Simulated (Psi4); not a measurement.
# C3F6 (hexafluoropropylene) at TPSSh/def2-TZVP (density fitting)

What is the vertical ionisation energy of C3F6 (hexafluoropropylene) at TPSSh/def2-TZVP (density fitting)? 

Program for the calculation: Psi4 1.11.

### 1 The system as given

C3F6 has 9 atoms, charge 0, and is taken as a singlet. SMILES: `FC(F)=C(F)C(F)(F)F`. The shape is that of a PBE0-D4/def2-TZVP optimisation.

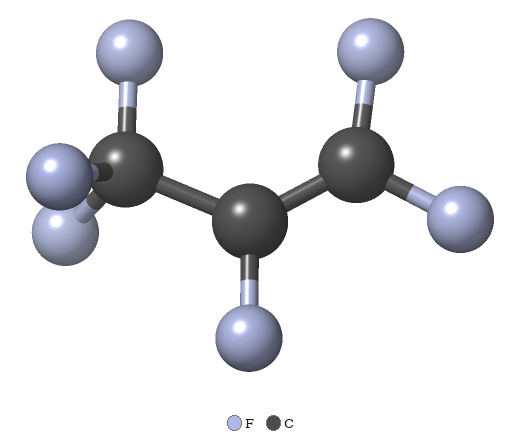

The structure, seen from a chosen angle (fluorine light blue, carbon dark grey).

### 2 Energy and forces at TPSSh/def2-TZVP (density fitting)

File run.py:

```python
import psi4

psi4.set_memory('2200 MB')
psi4.set_num_threads(1)
psi4.set_output_file('run.log', False)

m = psi4.geometry("""
0 1
F      2.023520    -0.271130     0.593250
C      1.311770    -0.079850    -0.478440
F      2.048190    -0.035240    -1.552840
C     -0.006940     0.057990    -0.514960
F     -0.607110     0.248910    -1.687470
C     -0.955770     0.025720     0.641250
F     -1.850240    -0.954150     0.485310
F     -1.637730     1.171760     0.718770
F     -0.325700    -0.164010     1.795120
symmetry c1
""")

psi4.set_options({
    'puream': True,
    'e_convergence': 1e-09,
    'd_convergence': 1e-08,
    'scf_type': 'df',
    'dft_radial_points': 99,
    'dft_spherical_points': 590,
})

e_tot, wfn = psi4.gradient('tpssh/def2-TZVP', return_wfn=True)
psi4.oeprop(wfn, 'MAYER_INDICES', 'MULLIKEN_CHARGES', 'WIBERG_LOWDIN_INDICES')
print('gradient / Eh bohr^-1')
print(e_tot.np.round(6))
print(f'energy = {wfn.energy():.10f} Eh')
```

Started as:

```
python run.py
```

run.log:

```text
INFO     [psi4.driver.driver:647] Return gradient(): -713.6234409169916
INFO     [psi4.driver.driver:648] [[-0.00646147  0.00165022 -0.00898354]
 [ 0.00589695 -0.00063533  0.00033086]
 [-0.00663794 -0.0003496   0.00921758]
 [-0.00065511  0.00083055 -0.00689934]
[... 4 lines of this table left out ...]
 [-0.00483145  0.00157214 -0.00987509]]
ode Authors

    h
    h
    h

    -----------------------------------------------------------------------

    Memory:     2.0 GiB
    Threads:    1
                ecpint, einsums, f̶o̶r̶t̶e̶, gauxc, gcp, g̶d̶m̶a̶, geometric, g̶p̶u̶_̶d̶f̶c̶c̶,
                i̶n̶t̶e̶g̶r̶a̶t̶o̶r̶x̶x̶, i̶p̶i̶, libefp, m̶d̶i̶, m̶p̶2̶d̶, m̶r̶c̶c̶, ooo,
                o̶p̶e̶n̶f̶e̶r̶m̶i̶o̶n̶p̶s̶i̶4̶, pcmsolver, p̶s̶i̶4̶f̶o̶c̶k̶c̶i̶, p̶s̶i̶x̶a̶s̶,
                p̶y̶e̶i̶n̶s̶u̶m̶s̶, r̶e̶s̶p̶, s̶i̶m̶i̶n̶t̶, s̶n̶s̶m̶p̶2̶,
                v̶2̶r̶d̶m̶_̶c̶a̶s̶s̶c̶f̶

gradient() will perform analytic gradient computation.

   => Loading Basis Set <=

    Name: DEF2-TZVP
    Role: ORBITAL
    Keyword: BASIS

         ---------------------------------------------------------
                                   SCF
                              RKS Reference
                        1 Threads,   2098 MiB Core
         ---------------------------------------------------------

  ==> Geometry <==

    Molecular point group: c1
    Full point group: C1

    Geometry (in Angstrom), charge = 0, multiplicity = 1:

       Center              X                  Y                   Z               Mass
    ------------   -----------------  -----------------  -----------------  -----------------
         F            2.039808057655    -0.270949896255     0.576820299313    18.998403162730
         C            1.328058057655    -0.079669896255    -0.494869700687    12.000000000000
         F            2.064478057655    -0.035059896255    -1.569269700687    18.998403162730
[... 5 lines of this table left out ...]
         F           -0.309411942345    -0.163829896255     1.778690299313    18.998403162730

  Running in c1 symmetry.

  Rotational constants: A =      0.08580  B =      0.04204  C =      0.03307 [cm^-1]
  Rotational constants: A =   2572.32630  B =   1260.19508  C =    991.43799 [MHz]
  Nuclear repulsion =  512.614789638362709

  Charge       = 0
  Multiplicity = 1
  Electrons    = 72
  Nalpha       = 36
  Nbeta        = 36

  ==> Algorithm <==

  SCF Algorithm Type is DF.
  DIIS enabled.
  MOM disabled.
  Fractional occupation disabled.
  Guess Type is SAD.
  Energy threshold   = 1.00e-09
  Density threshold  = 1.00e-08
  Integral threshold = 1.00e-12

  ==> Primary Basis <==

  Basis Set: DEF2-TZVP
    Blend: DEF2-TZVP
    Number of shells: 99
    Number of basis functions: 279
    Number of Cartesian functions: 324
    Spherical Harmonics?: true
    Max angular momentum: 3

  ==> DFT Potential <==

   => LibXC <=

    Version 7.1.2

   => Composite Functional: TPSSH <=

    TPSSh Hyb-GGA Exchange-Correlation Functional

    Deriv               =              1
    GGA                 =           TRUE
    Meta                =           TRUE

    Exchange Hybrid     =           TRUE
    MP2 Hybrid          =          FALSE

   => Exchange Functionals <=

    0.9000   Tao, Perdew, Staroverov & Scuseria

   => Exact (HF) Exchange <=

    0.1000               HF

   => Correlation Functionals <=

    1.0000   Tao, Perdew, Staroverov & Scuseria

   => LibXC Density Thresholds  <==

    XC_HYB_MGGA_XC_TPSSH:  1.00E-15

   => Molecular Quadrature <=

    Radial Scheme          =       TREUTLER
    Pruning Scheme         =           NONE
    Nuclear Scheme         =       TREUTLER

    Blocking Scheme        =         OCTREE
    BS radius alpha        =              1
    Pruning alpha          =              1
    Radial Points          =             99
    Spherical Points       =            590
    Total Points           =         498616
    Total Blocks           =           3583
    Max Points             =            256
    Max Functions          =            242
    Weights Tolerance      =       1.00E-15

   => Loading Basis Set <=

    Name: (DEF2-TZVP AUX)
    Role: JKFIT
    Keyword: DF_BASIS_SCF

  ==> Integral Setup <==

  DFHelper Memory: AOs need 0.371 GiB; user supplied 0.371 GiB.
  SCF_SUBTYPE=INCORE selected. In-core MEM_DF algorithm will be used.
  Using in-core AOs.

  ==> MemDFJK: Density-Fitted J/K Matrices <==

    J tasked:                   Yes
    K tasked:                   Yes
    wK tasked:                   No
    Memory [MiB]:               380
    Algorithm:                 Core
    Schwarz Cutoff:           1E-12
    Mask sparsity (%):      11.7933
    Fitting Condition:        1E-10

   => Auxiliary Basis Set <=

  Basis Set: (DEF2-TZVP AUX)
    Blend: DEF2-UNIVERSAL-JKFIT
    Number of shells: 225
    Number of basis functions: 687
    Number of Cartesian functions: 825
    Spherical Harmonics?: true
    Max angular momentum: 4

  Cached 16.7% of DFT collocation blocks in 0.997 [GiB].

  Minimum eigenvalue in the overlap matrix is 9.8925742813E-05.
  Reciprocal condition number of the overlap matrix is 1.3381541660E-05.
    Using symmetric orthogonalization.

  ==> Pre-Iterations <==

  SCF Guess: Superposition of Atomic Densities via on-the-fly atomic UHF (no occupation information).

   -------------------------
    Irrep   Nso     Nmo
   -------------------------
     A        279     279
   -------------------------
    Total     279     279
   -------------------------

  ==> Iterations <==

                           Total Energy        Delta E     RMS |[F,P]|

   @DF-RKS iter SAD:  -713.50028671416965   -7.13500e+02   0.00000e+00
   @DF-RKS iter   1:  -713.47119054551990    2.90962e-02   2.41173e-03 DIIS/ADIIS
   @DF-RKS iter   2:  -713.42004760104066    5.11429e-02   2.67717e-03 DIIS/ADIIS
   @DF-RKS iter   3:  -713.60773940021693   -1.87692e-01   6.70289e-04 DIIS/ADIIS
   @DF-RKS iter   4:  -713.62254872914798   -1.48093e-02   1.71157e-04 DIIS/ADIIS
   @DF-RKS iter   5:  -713.62329361587911   -7.44887e-04   7.31289e-05 DIIS
   @DF-RKS iter   6:  -713.62343817420447   -1.44558e-04   1.05286e-05 DIIS
   @DF-RKS iter   7:  -713.62344046156954   -2.28737e-06   4.27237e-06 DIIS
   @DF-RKS iter   8:  -713.62344088617454   -4.24605e-07   1.06865e-06 DIIS
   @DF-RKS iter   9:  -713.62344091407283   -2.78983e-08   3.31900e-07 DIIS
   @DF-RKS iter  10:  -713.62344091689476   -2.82193e-09   6.63408e-08 DIIS
   @DF-RKS iter  11:  -713.62344091696730   -7.25322e-11   3.28258e-08 DIIS
   @DF-RKS iter  12:  -713.62344091699163   -2.43290e-11   4.09211e-09 DIIS
  Energy and wave function converged.

  ==> Post-Iterations <==

   Electrons on quadrature grid:
      Ntotal   =   71.9999999883 ; deviation = -1.167e-08

    Orbital Energies [Eh]
    ---------------------

    Doubly Occupied:

       1A    -24.678792     2A    -24.676896     3A    -24.655235
       4A    -24.651290     5A    -24.647852     6A    -24.647842
       7A    -10.387725     8A    -10.319059     9A    -10.238634
[... 8 lines of this table left out ...]
      34A     -0.404815    35A     -0.383987    36A     -0.275275

    Virtual:

      37A     -0.033278    38A      0.012263    39A      0.053263
      40A      0.111577    41A      0.134478    42A      0.145535
      43A      0.152551    44A      0.186804    45A      0.208143
[... 77 lines of this table left out ...]
     277A     57.304828   278A     57.347487   279A     57.454723

    Final Occupation by Irrep:
              A
    DOCC [    36 ]
    NA   [    36 ]
    NB   [    36 ]

  @DF-RKS Final Energy:  -713.62344091699163

   => Energetics <=

    Nuclear Repulsion Energy =            512.6147896383627085
    One-Electron Energy =               -2008.8989229042535953
    Two-Electron Energy =                 854.2119902718583262
    DFT Exchange-Correlation Energy =     -71.5512979229590798
    Empirical Dispersion Energy =           0.0000000000000000
    VV10 Nonlocal Energy =                  0.0000000000000000
    Total Energy =                       -713.6234409169916262

Computation Completed

Properties will be evaluated at   0.000000,   0.000000,   0.000000 [a0]

Properties computed using the SCF density matrix

 Multipole Moments:

 ------------------------------------------------------------------------------------
     Multipole            Electronic (a.u.)      Nuclear  (a.u.)        Total (a.u.)
 ------------------------------------------------------------------------------------

 L = 1.  Multiply by 2.5417464519 to convert [e a0] to [Debye]
 Dipole X            :          0.1835983            0.2371042            0.4207026
 Dipole Y            :         -0.0377723            0.0026219           -0.0351504
 Dipole Z            :          0.1725115           -0.2391986           -0.0666871
 Magnitude           :                                                    0.4274030

 ------------------------------------------------------------------------------------

	total time  =        150 seconds =       2.50 minutes

         ------------------------------------------------------------
                                   SCF GRAD
         ------------------------------------------------------------

  ==> Geometry <==

    Molecular point group: c1
    Full point group: C1

    Geometry (in Angstrom), charge = 0, multiplicity = 1:

       Center              X                  Y                   Z               Mass
    ------------   -----------------  -----------------  -----------------  -----------------
         F            2.039808057655    -0.270949896255     0.576820299313    18.998403162730
         C            1.328058057655    -0.079669896255    -0.494869700687    12.000000000000
         F            2.064478057655    -0.035059896255    -1.569269700687    18.998403162730
[... 5 lines of this table left out ...]
         F           -0.309411942345    -0.163829896255     1.778690299313    18.998403162730

  Nuclear repulsion =  512.614789638362709

  ==> Basis Set <==

  Basis Set: DEF2-TZVP
    Blend: DEF2-TZVP
    Number of shells: 99
    Number of basis functions: 279
    Number of Cartesian functions: 324
    Spherical Harmonics?: true
    Max angular momentum: 3

  ==> DFJKGrad: Density-Fitted SCF Gradients <==

    Gradient:                    1
    J tasked:                  Yes
    K tasked:                  Yes
    wK tasked:                  No
    Integrals threads:           1
    Memory [MiB]:             1573
    Schwarz Cutoff:          1E-12
    Fitting Condition:       1E-10

   => Auxiliary Basis Set <=

  Basis Set: (DEF2-TZVP AUX)
    Blend: DEF2-UNIVERSAL-JKFIT
    Number of shells: 225
    Number of basis functions: 687
    Number of Cartesian functions: 825
    Spherical Harmonics?: true
    Max angular momentum: 4

  ==> DFT Potential <==

   => LibXC <=

    Version 7.1.2

   => Composite Functional: TPSSH <=

    TPSSh Hyb-GGA Exchange-Correlation Functional

    Deriv               =              1
    GGA                 =           TRUE
    Meta                =           TRUE

    Exchange Hybrid     =           TRUE
    MP2 Hybrid          =          FALSE

   => Exchange Functionals <=

    0.9000   Tao, Perdew, Staroverov & Scuseria

   => Exact (HF) Exchange <=

    0.1000               HF

   => Correlation Functionals <=

    1.0000   Tao, Perdew, Staroverov & Scuseria

   => LibXC Density Thresholds  <==

    XC_HYB_MGGA_XC_TPSSH:  1.00E-15

   => Molecular Quadrature <=

    Radial Scheme          =       TREUTLER
    Pruning Scheme         =           NONE
    Nuclear Scheme         =       TREUTLER

    Blocking Scheme        =         OCTREE
    BS radius alpha        =              1
    Pruning alpha          =              1
    Radial Points          =             99
    Spherical Points       =            590
    Total Points           =         498616
    Total Blocks           =           3583
    Max Points             =            256
    Max Functions          =            242
    Weights Tolerance      =       1.00E-15

  -Total Gradient:
     Atom            X                  Y                   Z
    ------   -----------------  -----------------  -----------------
       1       -0.006461473867     0.001650218040    -0.008983535246
       2        0.005896947306    -0.000635325614     0.000330858220
       3       -0.006637937146    -0.000349599418     0.009217579739
[... 5 lines of this table left out ...]
       9       -0.004831453901     0.001572144920    -0.009875085326

	total time  =         18 seconds =       0.30 minutes

Properties will be evaluated at   0.000000,   0.000000,   0.000000 [a0]
OEProp: No title given, name of density matrix used for the following properties is 'SCF density'
  Mulliken Charges: (a.u.)
   Center  Symbol    Alpha    Beta     Spin     Total
       1     F     4.55575  4.55575  0.00000 -0.11150
       2     C     2.83590  2.83590  0.00000  0.32821
       3     F     4.55878  4.55878  0.00000 -0.11756
[... 5 lines of this table left out ...]
       9     F     4.56929  4.56929  0.00000 -0.13859

   Total alpha = 36.00000, Total beta = 36.00000, Total charge = -0.00000

  Mayer Bond Indices:

  Irrep: 1 Size: 9 x 9

                 1                   2                   3                   4                   5

    1     0.00000000000000     1.17631222200710     0.00228251827478     0.02282311037528     0.01036228764654
    2     1.17631222200710     0.00000000000000     1.16904062858440     1.75227398012896     0.04148458609487
    3     0.00228251827478     1.16904062858440     0.00000000000000     0.02596049159293     0.00769344824733
[... 5 lines of this table left out ...]
    9     0.00059697942456     0.01197938056414     0.00032312867779     0.00084465517145     0.00506146861224

                 6                   7                   8                   9

    1     0.00939858494251     0.00131813385038     0.00131437061323     0.00059697942456
    2     0.02743037852733     0.01253181594897     0.01250805448944     0.01197938056414
    3     0.01222793906825     0.00159295561924     0.00159128490670     0.00032312867779
[... 5 lines of this table left out ...]
    9     1.16101147944780    -0.00373612694824    -0.00371982060802     0.00000000000000

  Atomic Valences:

 #  #
 Irrep: 1
      1:    1.224408207134377
      2:    4.203561046345222
      3:    1.220712394971420
      4:    3.883633205554639
      5:    1.142097578791208
      6:    4.557879882712720
      7:    1.161659115799270
      8:    1.161739331068973
      9:    1.172361144341723

  Wiberg Bond Indices using Orthogonal Lowdin Orbitals:

  Irrep: 1 Size: 9 x 9

                 1                   2                   3                   4                   5

    1     0.00000000000000     1.85903612081203     0.09570244967455     0.17102948350833     0.01959310357479
    2     1.85903612081203     0.00000000000000     1.85086732163236     1.84167669919532     0.18354294092885
    3     0.09570244967455     1.85086732163236     0.00000000000000     0.18277242173953     0.01539603405528
[... 5 lines of this table left out ...]
    9     0.01408672702620     0.02086113350284     0.00113743250194     0.11120146008828     0.01031070229878

                 6                   7                   8                   9

    1     0.01694108460611     0.00237598499938     0.00237094245228     0.01408672702620
    2     0.20898123264451     0.01789905825230     0.01786665164425     0.02086113350284
    3     0.01675352571276     0.00354702592497     0.00354478496937     0.00113743250194
[... 5 lines of this table left out ...]
    9     1.78865526452423     0.08775216358593     0.08774758220505     0.00000000000000

  Atomic Valences:

 #  #
 Irrep: 1
      1:    2.181135896653666
      2:    6.000731158612465
      3:    2.169720996210761
      4:    5.384103104460887
      5:    2.088014167171923
      6:    6.783631744584216
      7:    2.098658934378212
      8:    2.098725193782000
      9:    2.121752465733259
```

On the terminal:

```text
gradient / Eh bohr^-1
[[-0.006461  0.00165  -0.008984]
 [ 0.005897 -0.000635  0.000331]
 [-0.006638 -0.00035   0.009218]
 [-0.000655  0.000831 -0.006899]
 [ 0.004582 -0.001487  0.00923 ]
 [-0.005921 -0.0002    0.007131]
 [ 0.007886  0.008171  0.000906]
 [ 0.006109 -0.009551 -0.001039]
 [-0.004831  0.001572 -0.009875]]
energy = -713.6234409170 Eh
```

Wall time 2.8 min (1 thread of Intel Xeon Platinum 8488C (Sapphire Rapids), shared host); peak memory 1.7 GiB.

[end of part 1 of 2]
